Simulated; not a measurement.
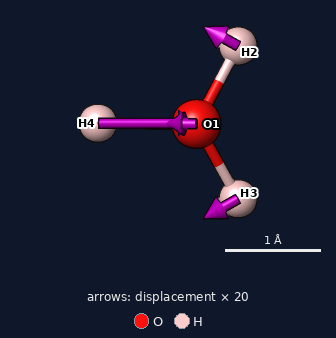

A relaxation of H₃O (charge +1). The starting structure is drawn; purple arrows show the displacements, magnified 20 times. The two geometries are superimposed by the best rigid fit.

A ball-and-stick model, seen at a tilt.

Level of theory: RKS PBE0-D4/def2-TZVP.

Input file:
```yaml
crystal:
  periodic: [false, false, false]
  atoms:
    - {symbol: O, position_ang: [0.236421, -0.012793, -1.067182]}
    - {symbol: H, position_ang: [-0.364322, 0.415954, -1.701435]}
    - {symbol: H, position_ang: [0.660726, -0.800203, -1.450525]}
    - {symbol: H, position_ang: [-0.203545, -0.190697, -0.131843]}
basis:
  gaussian: {orbitals: def2-TZVP}
total_charge: 1
hamiltonian: {xc: pbe0, dispersion: d4}
relax: {f_tol: 0.005, max_steps: 200}
```

Launched with:
```bash
dft run in.yaml --threads 4 --pin off --events-out ev --progress --plain --max-ram 9574MiB
```

### What happened in the run?

Over 4 geometry steps the energy falls by 2.37 kcal/mol. The largest force component goes from 2.4 to 0.00055 eV/Å. H4 moves most after the best rigid fit: 0.054 Å. Largest moves by element: H 0.054 Å, O 0.017 Å. Among the contacts that change: O1–H4 1.049 → 0.978 Å, O1–H2 0.973 → 0.978 Å. Cost: 0.45 s on 4 threads of AMD EPYC 9R45 96-Core (shared host).
